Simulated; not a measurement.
Run report: C$_{2}$HF$_{5}$, geometry relaxation

System: C$_{2}$HF$_{5}$.
Method: wB97X-V/def2-SVP, RKS.

The geometry comes from this level: PBE0-D4/def2-TZVP. Figures and captions count atoms from 1; the log counts them from 0 in places.

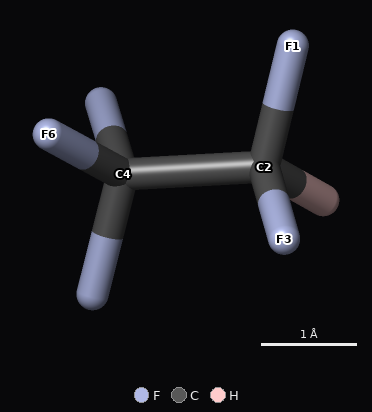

The structure as given in the input (stick view, seen at a tilt; atoms are numbered from 1 in the order of the input).

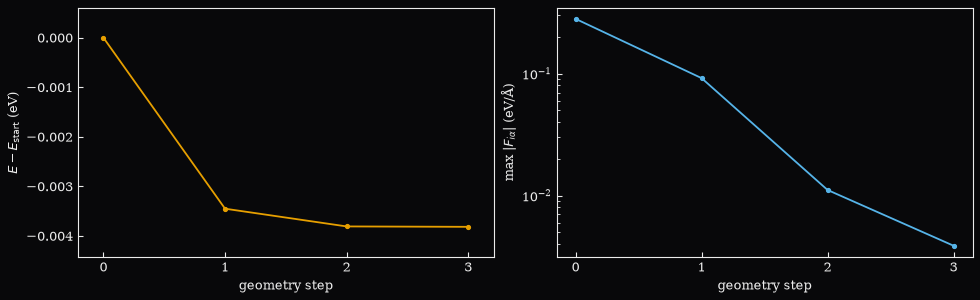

Progress of the relaxation, step by step (the first geometry is step 0 here and step 1 in the log). The largest moves after the best rigid fit, 0.010 Å, are those of F1, F3 and H8. Largest moves by element: H 0.010 Å, F 0.010 Å, C 0.003 Å. Among the contacts that change: C2–H8 1.094 → 1.105 Å. After 3 geometry steps the energy has fallen by 0.004 eV. Largest force component: 0.28 eV/Å at the start, 0.0039 eV/Å at the end. (Atoms are counted from 1 in the order of the input.)

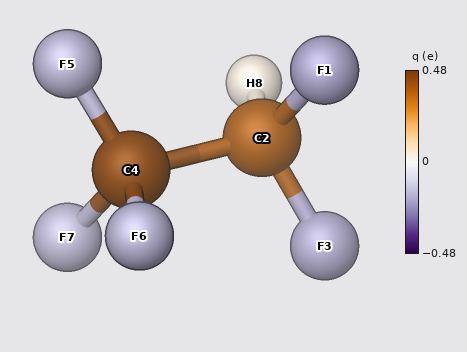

Mulliken charges, as the colour of each atom (ball-and-stick view, seen at a tilt; atoms are numbered from 1 in the order of the input). By element: F −0.20 to −0.16, C +0.40 to +0.46 and H +0.04 e.

The input that produced these results follows, with the program's output.

**Input**
```yaml
crystal:
  periodic: [false, false, false]
  atoms:
    - {symbol: F, position_ang: [1.108900, -0.553860, 1.234420]}
    - {symbol: C, position_ang: [0.191970, -0.710550, 0.267130]}
    - {symbol: F, position_ang: [-0.910270, -1.264250, 0.795780]}
    - {symbol: C, position_ang: [-0.167930, 0.666540, -0.306450]}
    - {symbol: F, position_ang: [0.918210, 1.227580, -0.833280]}
    - {symbol: F, position_ang: [-0.654150, 1.470010, 0.628030]}
    - {symbol: F, position_ang: [-1.077870, 0.524920, -1.267700]}
    - {symbol: H, position_ang: [0.591130, -1.360390, -0.517920]}
basis:
  gaussian: {orbitals: def2-SVP}
hamiltonian: {xc: {name: wB97X-V}}
relax: {}
```

Command:
```bash
dft run input.yaml --threads 1 --pin off --max-ram 3480MiB --events-out events.jsonl --progress --plain --runs-dir runs
```

**Log**
```
The last accepted step is kept in runs//last_step.txt (removed where the run ends without a failure and the disk answers)
Functional definition: wB97X-V
  name "wB97X-V"
  parameter omega = 0.3/bohr
  parameter cx = 0.167
  parameter cx1 = 0.603
  parameter cx2 = 1.194
  parameter css0 = 0.556
  parameter css1 = -0.257
  parameter cos0 = 1.219
  parameter cos1 = -1.850
  parameter b = 6.0
  parameter c = 0.01
  exchange = spin_sum(e_x_unif_sr(omega)*poly(b97_u_x, 1 - cx, cx1, cx2)) + cx*exact_x_sr(omega) + exact_x_lr(omega)
  correlation = spin_sum(e_c_pw_same_spin*poly(b97_u_same, css0, css1))
      + integral(e_c_pw_opposite_spin*poly(b97_u_opposite, cos0, cos1)) + vv10(b, c)
1090 factors; integrals over basis functions are off by at most 1.9e-4 eV
263 factors; integrals over basis functions are off by at most 3.4e-7 eV
mean field evaluation 1: about -15653.6524 eV, gradient 4.9e1 eV
mean field evaluation 2: about -15653.7263 eV, gradient 5.2e1 eV
mean field evaluation 4: about -15657.5272 eV, gradient 6.9e-1 eV
mean field evaluation 8: about -15657.5636 eV, gradient 2.7e-2 eV
mean field -15657.56357010 eV, -575.4048481234 hartree, gradient 2.0e-5 eV, S^2 0.000000; 0 other end points of the search recorded, 0 dependent functions left out
the calculation of the forces begins
reference -15657.56356928 eV, -575.4048480934 hartree; 29, 29 occupied and 74, 74 virtual orbitals, 1090 factors
relax step   1: F+E_penalty+E_count = -15657.56357010 eV  Δ(F+E_penalty+E_count) = +0.000e0 eV  max|allowed force component| = 2.815e-1 eV/Å  Δτ_max = 0.0000 Å  (25 SCF iters, accepted)
these checks for a lower state are left out or cut short: starts, cluster_reference, orbital_swaps, neighbouring_geometries, increment
1090 factors; integrals over basis functions are off by at most 1.9e-4 eV
263 factors; integrals over basis functions are off by at most 3.4e-7 eV
mean field evaluation 16: about -15657.5309 eV, gradient 6.8e-1 eV
mean field -15657.56701870 eV, -575.4049748570 hartree, gradient 9.8e-6 eV, S^2 0.000000; 0 other end points of the search recorded, 0 dependent functions left out
the calculation of the forces begins
reference -15657.56701788 eV, -575.4049748270 hartree; 29, 29 occupied and 74, 74 virtual orbitals, 1090 factors
relax step   2: F+E_penalty+E_count = -15657.56701870 eV  Δ(F+E_penalty+E_count) = -3.449e-3 eV  max|allowed force component| = 9.191e-2 eV/Å  Δτ_max = 0.0073 Å  (30 SCF iters, accepted)
these checks for a lower state are left out or cut short: starts, cluster_reference, orbital_swaps, neighbouring_geometries, increment
1090 factors; integrals over basis functions are off by at most 1.9e-4 eV
263 factors; integrals over basis functions are off by at most 3.4e-7 eV
mean field -15657.56737691 eV, -575.4049880212 hartree, gradient 8.7e-6 eV, S^2 0.000000; 0 other end points of the search recorded, 0 dependent functions left out
the calculation of the forces begins
reference -15657.56737610 eV, -575.4049879912 hartree; 29, 29 occupied and 74, 74 virtual orbitals, 1090 factors
relax step   3: F+E_penalty+E_count = -15657.56737691 eV  Δ(F+E_penalty+E_count) = -3.582e-4 eV  max|allowed force component| = 1.112e-2 eV/Å  Δτ_max = 0.0031 Å  (25 SCF iters, accepted)
these checks for a lower state are left out or cut short: starts, cluster_reference, orbital_swaps, neighbouring_geometries, increment
1090 factors; integrals over basis functions are off by at most 1.9e-4 eV
263 factors; integrals over basis functions are off by at most 3.4e-7 eV
mean field evaluation 32: about -15657.5674 eV, gradient 3.6e-5 eV
mean field -15657.56738455 eV, -575.4049883018 hartree, gradient 3.6e-5 eV, S^2 0.000000; 0 other end points of the search recorded, 0 dependent functions left out
the calculation of the forces begins
reference -15657.56738373 eV, -575.4049882718 hartree; 29, 29 occupied and 74, 74 virtual orbitals, 1090 factors
relax step   4: F+E_penalty+E_count = -15657.56738455 eV  Δ(F+E_penalty+E_count) = -7.637e-6 eV  max|allowed force component| = 3.879e-3 eV/Å  Δτ_max = 0.0007 Å  (20 SCF iters, accepted)
1090 factors; integrals over basis functions are off by at most 1.9e-4 eV
263 factors; integrals over basis functions are off by at most 3.4e-7 eV
mean field -15657.56738455 eV, -575.4049883018 hartree, gradient 3.6e-5 eV, S^2 0.000000; 1 other end points of the search recorded, 0 dependent functions left out
the calculation of the forces begins
reference -15657.56738373 eV, -575.4049882718 hartree; 29, 29 occupied and 74, 74 virtual orbitals, 1090 factors
Total energy: -15657.56738373 eV, -575.4049882718 hartree
Atom 0 at     1.109485    -0.544245     1.234925 Å, force     0.000400     0.000308    -0.000155 eV/Å
Atom 1 at     0.191717    -0.709692     0.266904 Å, force     0.000416    -0.000327    -0.001410 eV/Å
Atom 2 at    -0.916667    -1.257147     0.794649 Å, force    -0.000410    -0.000024    -0.000415 eV/Å
Atom 3 at    -0.166986     0.663830    -0.306433 Å, force     0.001062    -0.000709    -0.003879 eV/Å
Atom 4 at     0.921650     1.227199    -0.832656 Å, force    -0.002287     0.000016     0.000365 eV/Å
Atom 5 at    -0.653686     1.464312     0.635434 Å, force     0.000196    -0.001154     0.001202 eV/Å
Atom 6 at    -1.080404     0.522497    -1.268270 Å, force     0.001436     0.001351     0.001255 eV/Å
Atom 7 at     0.594881    -1.366753    -0.524544 Å, force    -0.000813     0.000540     0.003037 eV/Å
Dipole moment:     0.115895    -0.203486    -0.203828 e Å
```

**Trajectory as extended XYZ (Å, eV, eV/Å), 4 frames, from step=1 to step=4**
```
8
Properties=species:S:1:pos:R:3:forces:R:3 step=1 energy=-15657.56357
F     1.1089   -0.5539    1.2344    0.0966   0.0799   0.0660
C     0.1920   -0.7106    0.2671   -0.1080   0.2097   0.1563
F    -0.9103   -1.2643    0.7958   -0.1406  -0.0035   0.0142
C    -0.1679    0.6665   -0.3065    0.0494  -0.1623   0.0343
F     0.9182    1.2276   -0.8333    0.1534   0.0462  -0.0471
F    -0.6542    1.4700    0.6280   -0.0600   0.0694   0.1639
F    -1.0779    0.5249   -1.2677   -0.1188  -0.0495  -0.1061
H     0.5911   -1.3604   -0.5179    0.1280  -0.1898  -0.2815
8
Properties=species:S:1:pos:R:3:forces:R:3 step=2 energy=-15657.56702
F     1.1093   -0.5471    1.2350    0.0301   0.0163   0.0172
C     0.1918   -0.7102    0.2673   -0.0397   0.0919   0.0331
F    -0.9148   -1.2593    0.7953   -0.0374  -0.0075   0.0023
C    -0.1675    0.6650   -0.3061    0.0294  -0.0918   0.0129
F     0.9210    1.2263   -0.8324    0.0469   0.0256  -0.0199
F    -0.6540    1.4666    0.6327   -0.0234   0.0304   0.0586
F    -1.0794    0.5222   -1.2677   -0.0412  -0.0054  -0.0389
H     0.5936   -1.3635   -0.5241    0.0352  -0.0597  -0.0652
8
Properties=species:S:1:pos:R:3:forces:R:3 step=3 energy=-15657.56738
F     1.1095   -0.5447    1.2351    0.0012   0.0018  -0.0006
C     0.1917   -0.7097    0.2671   -0.0006   0.0056  -0.0063
F    -0.9165   -1.2575    0.7949   -0.0017   0.0008  -0.0013
C    -0.1671    0.6640   -0.3063    0.0049  -0.0111  -0.0048
F     0.9218    1.2270   -0.8326   -0.0041   0.0002   0.0003
F    -0.6538    1.4649    0.6350   -0.0016   0.0011   0.0056
F    -1.0804    0.5223   -1.2683    0.0027   0.0026   0.0018
H     0.5947   -1.3662   -0.5249   -0.0008  -0.0009   0.0053
8
Properties=species:S:1:pos:R:3:forces:R:3 step=4 energy=-15657.56739
F     1.1095   -0.5442    1.2349    0.0004   0.0003  -0.0002
C     0.1917   -0.7097    0.2669    0.0004  -0.0003  -0.0014
F    -0.9167   -1.2571    0.7946   -0.0004   0.0000  -0.0004
C    -0.1670    0.6638   -0.3064    0.0011  -0.0007  -0.0039
F     0.9216    1.2272   -0.8327   -0.0023   0.0000   0.0004
F    -0.6537    1.4643    0.6354    0.0002  -0.0012   0.0012
F    -1.0804    0.5225   -1.2683    0.0014   0.0014   0.0013
H     0.5949   -1.3668   -0.5245   -0.0008   0.0005   0.0030
```

**Summary**

```csv
quantity,value
outcome,converged
total energy,−575.404988 hartree
basis functions,103
largest force,0.004 eV/Å
SCF solution under orbital rotations,stable
dipole moment,1.49 D
hardware,"1 thread of AMD EPYC (Zen 3), 64 GiB of memory available, shared host"
wall time,48 s
peak memory,0.33 GiB
```
